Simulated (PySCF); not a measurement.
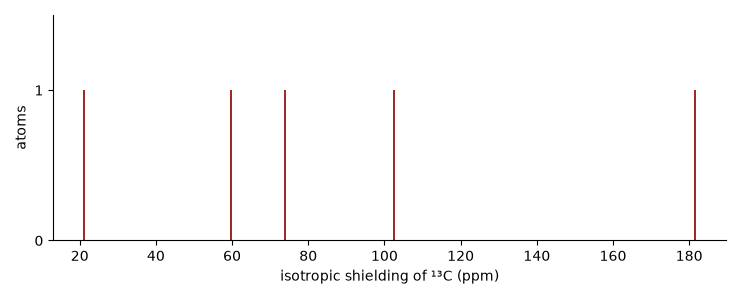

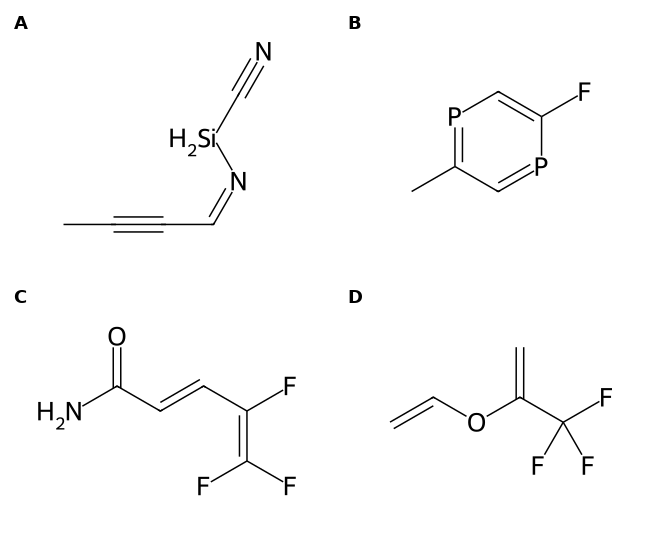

The sticks are computed shieldings of one of the molecules, for one fixed geometry (GFN2-xTB) with near-equal lines merged to their mean. Low shielding means a high chemical shift. Method: GIAO PBE0/pcSseg-1 NMR shielding, non-relativistic, gas phase (PySCF 2.14.0).

### Match the spectrum to a structure.

A, `CC#C/C=N\[SiH2]C#N`. Its 5 C atoms give lines at 21.1, 59.8, 73.9, 102.5, 181.6 ppm.

The geometry is semi-empirical. Around P, Si such bond lengths and angles can be off by a tenth of an ångström or more and by several degrees, and values that hang on the shape move with them.

Timing: 4 timed runs behind this (PBE0/pcSseg-1 NMR shielding; inputs of 13 to 14 atoms) needed 18 to 24 s of wall time each, on one thread of Arm Neoverse V2. The hosts were shared with other jobs, which can slow a run.
